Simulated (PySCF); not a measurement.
**NMR shielding calculation, with input and output: C6H2N2S**

The run: NMR shielding calculation of C6H2N2S, SMILES C#Cc1cc(C#N)sn1. Method and program: GIAO CAM-B3LYP/pcSseg-1 NMR shielding, non-relativistic, IEF-PCM benzene (PySCF 2.14.0).

The geometry comes from this level: GFN2-xTB. Figures and captions count atoms from 1; the log counts them from 0 in places.

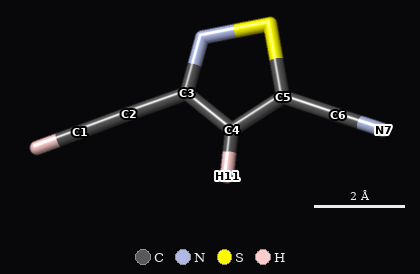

Fig. 1: The input geometry (stick view, seen at a tilt; atoms are numbered from 1 in the order of the input).

## The input
```
{"job": {"xc": "CAM-B3LYP", "basis": "pcSseg-1", "solvent": "benzene", "kind": "nmr", "pop": false}, "charge": 0, "multiplicity": 1}
C      2.814291    -0.758334    -1.424604
C      1.805308    -0.643899    -0.784271
C      0.613558    -0.491162    -0.045729
C     -0.372468     0.485094    -0.328723
C     -1.407914     0.375673     0.567938
C     -2.575480     1.135990     0.648807
N     -3.537787     1.756392     0.721524
S     -1.063141    -0.923415     1.674872
N      0.347164    -1.275647     0.981208
H      3.697024    -0.860373    -1.982475
H     -0.315130     1.202352    -1.126208
```

The first line tells a small driver script what to run in PySCF; the rest is the geometry in Å.

Run as:
```bash
OMP_NUM_THREADS=1 python <driver script> task.json out
```

## Log
```
coarse grid: 11504 points
cycle   1  E = -737.0491648607  dE =  2.088e+00  |g| = 5.890e-01  |ddm| = 3.950e+00
cycle   2  E = -736.9518548265  dE =  9.731e-02  |g| = 9.335e-01  |ddm| = 1.640e+00
cycle   3  E = -737.1369816678  dE = -1.851e-01  |g| = 1.036e-01  |ddm| = 9.401e-01
cycle   4  E = -737.1390877502  dE = -2.106e-03  |g| = 4.460e-02  |ddm| = 1.384e-01
cycle   5  E = -737.1395355660  dE = -4.478e-04  |g| = 1.194e-02  |ddm| = 6.052e-02
cycle   6  E = -737.1395638927  dE = -2.833e-05  |g| = 6.805e-03  |ddm| = 1.510e-02
cycle   7  E = -737.1395754107  dE = -1.152e-05  |g| = 9.352e-04  |ddm| = 7.155e-03
cycle   8  E = -737.1395759062  dE = -4.956e-07  |g| = 7.005e-04  |ddm| = 2.361e-03
final grid: 111728 points
cycle   9  E = -737.2128478508  dE = -2.040e-05  |g| = 2.094e-03  |ddm| = 2.702e-02
cycle  10  E = -737.2128483160  dE = -4.652e-07  |g| = 1.678e-03  |ddm| = 4.401e-03
cycle  11  E = -737.2128489078  dE = -5.918e-07  |g| = 4.490e-04  |ddm| = 1.574e-03
cycle  12  E = -737.2128489456  dE = -3.780e-08  |g| = 1.760e-04  |ddm| = 4.835e-04
cycle  13  E = -737.2128489514  dE = -5.844e-09  |g| = 7.276e-05  |ddm| = 2.335e-04
cycle  14  E = -737.2128489526  dE = -1.203e-09  |g| = 1.898e-05  |ddm| = 7.694e-05
cycle  15  E = -737.2128489527  dE = -7.822e-11  |g| = 1.022e-05  |ddm| = 3.200e-05
```

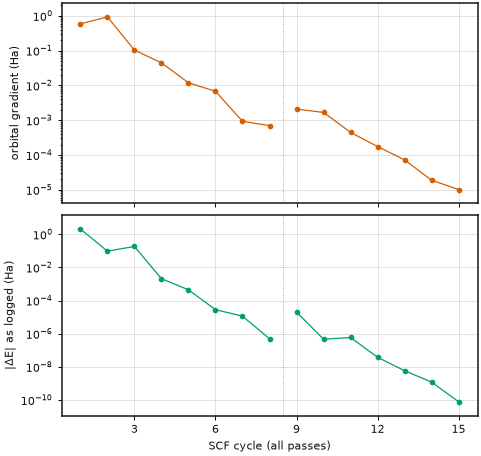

Fig. 2: Convergence of the self-consistent field: orbital gradient and size of the energy change against the SCF cycle. The dotted line marks the change from a coarse to the final integration grid. The first 8 cycles use a coarse grid, the final grid takes over at cycle 9, and the field converges after 15 cycles in all.

```
converged SCF energy = -737.2128489527

GIAO shielding tensors (ppm)
atom      isotropic    diamagn.    paramagn.     s11        s22        s33       span
  0 C       94.598     258.583    -163.985     24.714     38.865    220.214    195.500
  1 C      103.677     245.155    -141.479      3.596      6.839    300.595    296.999
  2 C       28.123     255.764    -227.642    -47.930     23.781    108.517    156.447
  3 C       38.118     249.948    -211.830    -50.080     23.787    140.645    190.725
  4 C       32.390     264.257    -231.867    -75.974     37.888    135.257    211.232
  5 C       67.540     256.266    -188.725    -52.146    -47.156    301.924    354.070
  6 N      -68.083     341.972    -410.056   -224.607   -173.840    194.197    418.803
  7 S       41.506    1054.805   -1013.300   -129.180     70.670    183.027    312.206
  8 N     -111.712     326.858    -438.570   -414.668   -146.264    225.795    640.463
  9 H       28.721      32.729      -4.008     24.069     24.825     37.269     13.200
 10 H       23.771      31.090      -7.319     20.980     22.543     27.789      6.809
```

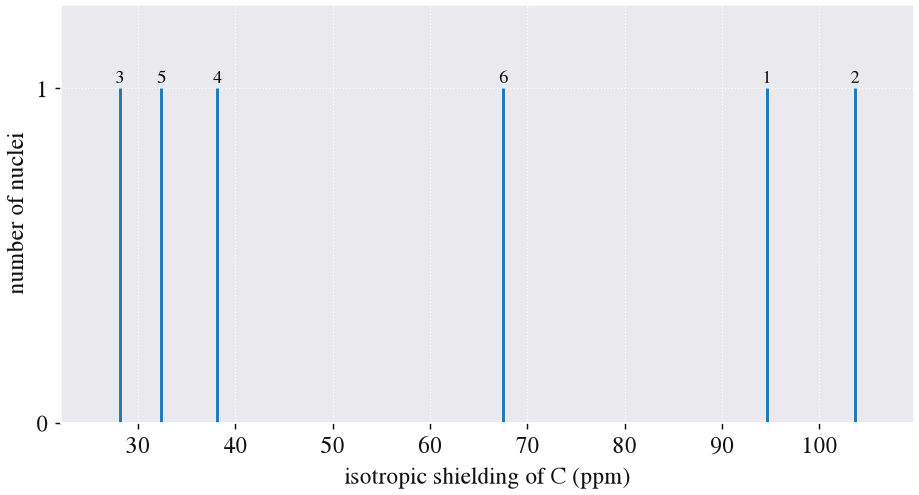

Fig. 3: Isotropic shieldings of the carbon nuclei in this fixed geometry, labelled by atom number; shielding grows to the right, so chemical shift grows to the left. The least shielded is C3 (28.1 ppm), the most shielded C2 (103.7 ppm).

## Results in brief

- outcome: converged
- total energy: −737.212849 hartree
- HOMO: −8.91 eV
- LUMO: −1.43 eV
- dipole moment: 3.07 D
- isotropic shielding, C: 28.1 to 103.7 ppm
- isotropic shielding, N: −111.7 to −68.1 ppm
- isotropic shielding, S: 41.5 ppm
- isotropic shielding, H: 23.8 to 28.7 ppm
- hardware: 1 CPU thread, shared host
- wall time: 24 s
- peak memory: 0.9 GiB

Hardware: one thread of Intel Xeon Platinum 8488C. The machine was shared with other jobs.
